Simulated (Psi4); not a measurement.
C2H6B: single-point calculation

The run: single-point calculation of C2H6B, multiplicity 2. Method and program: M06-2X/def2-SVPD, UKS (Psi4 1.11).

The geometry comes from this level: PBE0-D4/def2-TZVP.

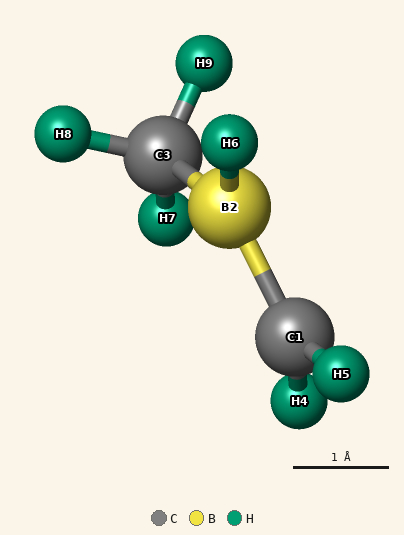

The structure (ball-and-stick view, seen at a tilt; atoms are numbered from 1 in the order of the input).

### Input file (job.inp)
```
memory 1600 mb

molecule molecule1 {
  0 2
  C     -0.840100     0.743300    -1.023500
  B      0.191800     0.540800     0.089100
  C      0.525000    -0.860100     0.691800
  H     -1.406600    -0.078400    -1.457800
  H     -1.074500     1.714900    -1.450600
  H      0.769100     1.506600     0.513000
  H     -0.036500    -1.695300     0.267500
  H      1.596100    -1.069200     0.576400
  H      0.364200    -0.849200     1.777100
  symmetry c1
}

set reference uks
set puream true
set scf_type pk
set dft_radial_points 99
set dft_spherical_points 590
set maxiter 100

result, w = energy("m06-2x/def2-SVPD", return_wfn=True)
```

Machine: 1 thread of Intel Xeon @ 2.90GHz (Ice Lake), 16 GiB of memory available, shared host.

Run as:
```bash
psi4 -n 1 job.inp job.out
```

### What the program printed
```
Psi4 1.11 release

   => Loading Basis Set <=

    Name: DEF2-SVPD
    Role: ORBITAL
    Keyword: BASIS

         ---------------------------------------------------------
                                   SCF
                              UKS Reference
                        1 Threads,   1525 MiB Core
         ---------------------------------------------------------

  ==> Geometry <==

    Molecular point group: c1
    Full point group: C1

    Geometry (in Angstrom), charge = 0, multiplicity = 2:

       Center              X                  Y                   Z               Mass
    ------------   -----------------  -----------------  -----------------  -----------------
         C           -0.804632618221     0.643974091596    -0.955980312006    12.000000000000
         B            0.227267381779     0.441474091596     0.156619687994    11.009305360000
         C            0.560467381779    -0.959425908404     0.759319687994    12.000000000000
         H           -1.371132618221    -0.177725908404    -1.390280312006     1.007825032230
         H           -1.039032618221     1.615574091596    -1.383080312006     1.007825032230
         H            0.804567381779     1.407274091596     0.580519687994     1.007825032230
         H           -0.001032618221    -1.794625908404     0.335019687994     1.007825032230
         H            1.631567381779    -1.168525908404     0.643919687994     1.007825032230
         H            0.399667381779    -0.948525908404     1.844619687994     1.007825032230

  Running in c1 symmetry.

  Rotational constants: A =      1.38449  B =      0.26924  C =      0.23493 [cm^-1]
  Rotational constants: A =  41506.02468  B =   8071.54771  C =   7042.90203 [MHz]
  Nuclear repulsion =   60.660846416013079

  Charge       = 0
  Multiplicity = 2
  Electrons    = 23
  Nalpha       = 12
  Nbeta        = 11

  ==> Algorithm <==

  SCF Algorithm Type is PK.
  DIIS enabled.
  MOM disabled.
  Fractional occupation disabled.
  Guess Type is SAD.
  Energy threshold   = 1.00e-06
  Density threshold  = 1.00e-06
  Integral threshold = 1.00e-12

  ==> Primary Basis <==

  Basis Set: DEF2-SVPD
    Blend: DEF2-SVPD
    Number of shells: 48
    Number of basis functions: 108
    Number of Cartesian functions: 114
    Spherical Harmonics?: true
    Max angular momentum: 2

  ==> DFT Potential <==

   => LibXC <=

    Version 7.1.2

   => Composite Functional: M06-2X <=

    Deriv               =              1
    GGA                 =           TRUE
    Meta                =           TRUE

    Exchange Hybrid     =           TRUE
    MP2 Hybrid          =          FALSE

   => Exchange Functionals <=

    1.0000   XC_HYB_MGGA_X_M06_2X

   => Exact (HF) Exchange <=

    0.5400               HF

   => Correlation Functionals <=

    1.0000   XC_MGGA_C_M06_2X

   => LibXC Density Thresholds  <==

    XC_MGGA_C_M06_2X:  1.00E-12
    XC_HYB_MGGA_X_M06_2X:  1.00E-15

   => Molecular Quadrature <=

    Radial Scheme          =       TREUTLER
    Pruning Scheme         =           NONE
    Nuclear Scheme         =       TREUTLER

    Blocking Scheme        =         OCTREE
    BS radius alpha        =              1
    Pruning alpha          =              1
    Radial Points          =             99
    Spherical Points       =            590
    Total Points           =         501744
    Total Blocks           =           3583
    Max Points             =            256
    Max Functions          =            108
    Weights Tolerance      =       1.00E-15

  ==> Integral Setup <==

  Using in-core PK algorithm.
   Calculation information:
      Number of atoms:                   9
      Number of AO shells:              48
      Number of primitives:             78
      Number of atomic orbitals:       114
      Number of basis functions:       108

      Integral cutoff                 1.00e-12
      Number of threads:                 1

  Performing in-core PK
  Using 34650882 doubles for integral storage.
  We computed 685533 shell quartets total.
  Whereas there are 692076 unique shell quartets.

  ==> DiskJK: Disk-Based J/K Matrices <==

    J tasked:                  Yes
    K tasked:                  Yes
    wK tasked:                  No
    Memory [MiB]:             1037
    Schwarz Cutoff:          1E-12

  Cached 2.9% of DFT collocation blocks in 0.102 [GiB].

  Minimum eigenvalue in the overlap matrix is 2.7087400055E-04.
  Reciprocal condition number of the overlap matrix is 2.9227965200E-05.
    Using symmetric orthogonalization.

  ==> Pre-Iterations <==

  SCF Guess: Superposition of Atomic Densities via on-the-fly atomic UHF (no occupation information).

   -------------------------
    Irrep   Nso     Nmo
   -------------------------
     A        108     108
   -------------------------
    Total     108     108
   -------------------------

  ==> Iterations <==

                        Total Energy        Delta E     RMS |[F,P]|

   @UKS iter SAD:  -103.70205650152886   -1.03702e+02   0.00000e+00
   @UKS iter   1:  -104.27321971459162   -5.71163e-01   5.52905e-03 ADIIS/DIIS
   @UKS iter   2:  -104.34748593754286   -7.42662e-02   4.39639e-03 ADIIS/DIIS
   @UKS iter   3:  -104.47495775874621   -1.27472e-01   2.79741e-04 ADIIS/DIIS
   @UKS iter   4:  -104.47551538076493   -5.57622e-04   1.28896e-04 ADIIS/DIIS
   @UKS iter   5:  -104.47563911087776   -1.23730e-04   2.78080e-05 DIIS
   @UKS iter   6:  -104.47565024911061   -1.11382e-05   1.16524e-05 DIIS
   @UKS iter   7:  -104.47565216735381   -1.91824e-06   3.50431e-06 DIIS
   @UKS iter   8:  -104.47565241090503   -2.43551e-07   1.26503e-06 DIIS
   @UKS iter   9:  -104.47565243114924   -2.02442e-08   3.21237e-07 DIIS
  Energy and wave function converged.

  ==> Post-Iterations <==

   Electrons on quadrature grid:
      Nalpha   =   12.0000003994 ; deviation = 3.994e-07
      Nbeta    =   11.0000003679 ; deviation = 3.679e-07
      Ntotal   =   23.0000007673 ; deviation = 7.673e-07

   @Spin Contamination Metric:   3.386699003E-03
   @S^2 Expected:                7.500000000E-01
   @S^2 Observed:                7.533866990E-01
   @S   Expected:                5.000000000E-01
   @S   Observed:                5.000000000E-01

    Orbital Energies [Eh]
    ---------------------

    Alpha Occupied:

       1A    -10.569058     2A    -10.518942     3A     -7.043145
       4A     -0.794452     5A     -0.756030     6A     -0.540803
       7A     -0.507726     8A     -0.464859     9A     -0.456123
      10A     -0.395366    11A     -0.370241    12A     -0.316870

    Alpha Virtual:

      13A      0.033557    14A      0.041268    15A      0.068389
      16A      0.074930    17A      0.117954    18A      0.131185
      19A      0.134097    20A      0.136031    21A      0.152195
      22A      0.176723    23A      0.194710    24A      0.197194
      25A      0.205901    26A      0.234698    27A      0.244207
      28A      0.265052    29A      0.277349    30A      0.281744
      31A      0.292459    32A      0.307302    33A      0.325440
      34A      0.336575    35A      0.336958    36A      0.361048
      37A      0.365630    38A      0.370790    39A      0.385457
      40A      0.390372    41A      0.394165    42A      0.422350
      43A      0.433819    44A      0.444042    45A      0.444639
      46A      0.452044    47A      0.458324    48A      0.459028
      49A      0.470315    50A      0.492061    51A      0.499764
      52A      0.508217    53A      0.520277    54A      0.548701
      55A      0.567974    56A      0.595109    57A      0.628995
      58A      0.642620    59A      0.689964    60A      0.725983
      61A      0.776086    62A      0.831561    63A      0.883852
      64A      0.934702    65A      0.939383    66A      0.992813
      67A      1.020322    68A      1.043547    69A      1.053122
      70A      1.069080    71A      1.086326    72A      1.105296
      73A      1.194034    74A      1.225266    75A      1.229720
      76A      1.305219    77A      1.319644    78A      1.539074
      79A      1.539578    80A      1.579852    81A      1.652540
      82A      1.671541    83A      1.720881    84A      1.738108
      85A      1.762559    86A      1.810430    87A      1.856471
      88A      1.936555    89A      1.943681    90A      1.971901
      91A      2.033410    92A      2.105759    93A      2.124839
      94A      2.126832    95A      2.219132    96A      2.270342
      97A      2.291380    98A      2.296452    99A      2.483052
     100A      2.526488   101A      2.589282   102A      2.619264
     103A      2.736293   104A      2.824255   105A      2.943256
     106A      3.089365   107A      3.130308   108A      3.145546

    Beta Occupied:

       1A    -10.563994     2A    -10.519062     3A     -7.043382
       4A     -0.780648     5A     -0.728173     6A     -0.530211
       7A     -0.496834     8A     -0.460971     9A     -0.451069
      10A     -0.388297    11A     -0.369338

    Beta Virtual:

      12A     -0.092124    13A      0.018791    14A      0.062743
      15A      0.071625    16A      0.073420    17A      0.106028
      18A      0.118319    19A      0.127358    20A      0.131049
      21A      0.142822    22A      0.170364    23A      0.172551
      24A      0.195575    25A      0.197612    26A      0.212525
      27A      0.232518    28A      0.258401    29A      0.261325
      30A      0.268474    31A      0.285151    32A      0.299240
      33A      0.313941    34A      0.325841    35A      0.335395
      36A      0.349252    37A      0.364444    38A      0.372177
      39A      0.383724    40A      0.384783    41A      0.389837
      42A      0.400038    43A      0.422851    44A      0.430997
      45A      0.432443    46A      0.442356    47A      0.449513
      48A      0.455040    49A      0.456497    50A      0.487970
      51A      0.490203    52A      0.503735    53A      0.515078
      54A      0.541862    55A      0.547950    56A      0.587067
      57A      0.627049    58A      0.629087    59A      0.689447
      60A      0.722469    61A      0.777893    62A      0.848310
      63A      0.883051    64A      0.928432    65A      0.944508
      66A      0.998383    67A      1.019662    68A      1.039831
      69A      1.052971    70A      1.069133    71A      1.085315
      72A      1.104090    73A      1.189146    74A      1.222837
      75A      1.247434    76A      1.300401    77A      1.334782
      78A      1.552500    79A      1.560205    80A      1.599314
      81A      1.656017    82A      1.677295    83A      1.727562
      84A      1.747293    85A      1.769930    86A      1.823187
      87A      1.889312    88A      1.943623    89A      1.948858
      90A      1.973323    91A      2.039475    92A      2.108827
      93A      2.133770    94A      2.177126    95A      2.280051
      96A      2.281364    97A      2.303808    98A      2.333332
      99A      2.492602   100A      2.528892   101A      2.592813
     102A      2.659204   103A      2.755629   104A      2.827802
     105A      2.984998   106A      3.090227   107A      3.132924
     108A      3.197494

    Final Occupation by Irrep:
              A
    DOCC [    11 ]
    SOCC [     1 ]
    NA   [    12 ]
    NB   [    11 ]

  @UKS Final Energy:  -104.47565243114924

   => Energetics <=

    Nuclear Repulsion Energy =             60.6608464160130794
    One-Electron Energy =                -258.5070246196108315
    Two-Electron Energy =                 101.5669532216636100
    DFT Exchange-Correlation Energy =      -8.1964274492150970
    Empirical Dispersion Energy =           0.0000000000000000
    VV10 Nonlocal Energy =                  0.0000000000000000
    Total Energy =                       -104.4756524311492427

  UHF NO Occupations:
  HONO-2 :   10  A 1.9994754
  HONO-1 :   11  A 1.9992656
  HONO-0 :   12  A 1.0000000
  LUNO+0 :   13  A 0.0007344
  LUNO+1 :   14  A 0.0005246
  LUNO+2 :   15  A 0.0002242
  LUNO+3 :   16  A 0.0001091

Computation Completed

Properties will be evaluated at   0.000000,   0.000000,   0.000000 [a0]

Properties computed using the SCF density matrix

 Multipole Moments:

 ------------------------------------------------------------------------------------
     Multipole            Electronic (a.u.)      Nuclear  (a.u.)        Total (a.u.)
 ------------------------------------------------------------------------------------

 L = 1.  Multiply by 2.5417464519 to convert [e a0] to [Debye]
 Dipole X            :         -0.4037253            0.1813188           -0.2224065
 Dipole Y            :          1.3297514           -1.4208773           -0.0911259
 Dipole Z            :         -0.6579990            0.4419178           -0.2160812
 Magnitude           :                                                    0.3232022

 ------------------------------------------------------------------------------------

	total time  =        109 seconds =       1.82 minutes

    Psi4 run time: 0:01:49.27
```

### Key numbers

- outcome: converged
- total energy: −104.475652 hartree
- basis functions: 108
- ⟨S²⟩: 0.753
- dipole moment: 0.82 D
- wall time: 1.8 min
- peak memory: 0.61 GiB
